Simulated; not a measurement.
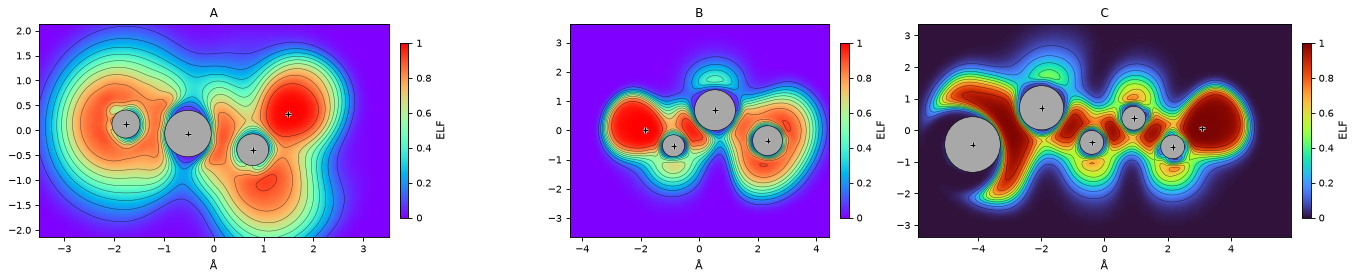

The electron localisation function of 3 systems, each on a plane through atoms (crosses mark nuclei in the plane; grey discs cover the cores).

Method: isolated molecule in a Gaussian basis; Kohn-Sham density functional theory, functional PBE0.

System 1: C3H9LiSi (SMILES [Li][SiH2]CCC), the plane of atoms C2, C1 and Si5. Geometry: B3LYP-D3(BJ)/def2-SVP.

```xyz
14

C     0.6934    1.1237   -0.7647
C    -0.7496    1.6037   -0.9594
C    -1.7344    0.4787   -1.2868
Li    4.3282    1.8076   -0.0202
Si    1.9772    2.5039   -0.3499
H     1.3750    3.2221    0.8408
H     1.7867    3.5278   -1.4505
H     1.0371    0.5977   -1.6756
H     0.7287    0.3679    0.0427
H    -1.0830    2.1309   -0.0478
H    -0.7750    2.3606   -1.7636
H    -2.7615    0.8577   -1.4203
H    -1.4477   -0.0434   -2.2157
H    -1.7588   -0.2757   -0.4819
```

System 2: BHNO (charge −1), the molecular plane. Geometry: B3LYP-D3(BJ)/def2-SVPD.

```xyz
4

B    -1.4239    3.3495    0.1073
N    -2.0687    2.7117   -0.8778
O    -0.7735    4.0192    0.9519
H    -2.6677    1.9210   -0.6746
```

System 3: CH5ClSi, the plane of atoms Si3, C1 and H6. Geometry: PBE0-D3(BJ)/def2-SVP.

```yaml
atoms:
  - { symbol: C, position_ang: [-0.1562, 1.3570, 0.0840] }
  - { symbol: Cl, position_ang: [-0.7392, -1.8069, 0.1827] }
  - { symbol: Si, position_ang: [0.3524, -0.2152, 0.9495] }
  - { symbol: H, position_ang: [-1.2281, 1.5546, 0.2347] }
  - { symbol: H, position_ang: [1.7972, -0.5117, 0.7316] }
  - { symbol: H, position_ang: [0.4143, 2.2118, 0.4810] }
  - { symbol: H, position_ang: [0.0340, 1.2845, -0.9973] }
  - { symbol: H, position_ang: [0.0776, -0.1422, 2.4130] }
```

Match each panel to its system.

Answer. Panel A is system 2, BHNO: the plane holds B, N, O and H. B–O (1.26 Å): the ELF peaks at about 0.85 between the atoms, as expected for a short, strongly polar bond. Panel B is system 3, CH5ClSi: the plane holds C, Cl, Si and H. C–Si (1.87 Å): the ELF peaks at about 0.95 between the atoms, as expected for a shared electron pair. Panel C is system 1, C3H9LiSi: the plane holds C, Li, Si and H. C–C (1.53 Å): the ELF peaks at about 0.95 between the atoms (a shared electron pair).

Cost: 3 timed runs behind this (inputs of 4 to 14 atoms) needed 4.2 to 19 s of wall time each, on 1 to 2 threads of Intel Xeon at 2.5 GHz (Skylake/Cascade Lake). Launch command of the longest: `dft run input.yaml --threads 2 --pin off --max-ram 4350MiB --events-out events.jsonl --progress --plain --runs-dir runs`. The hosts were shared with other jobs. The program was a development build.
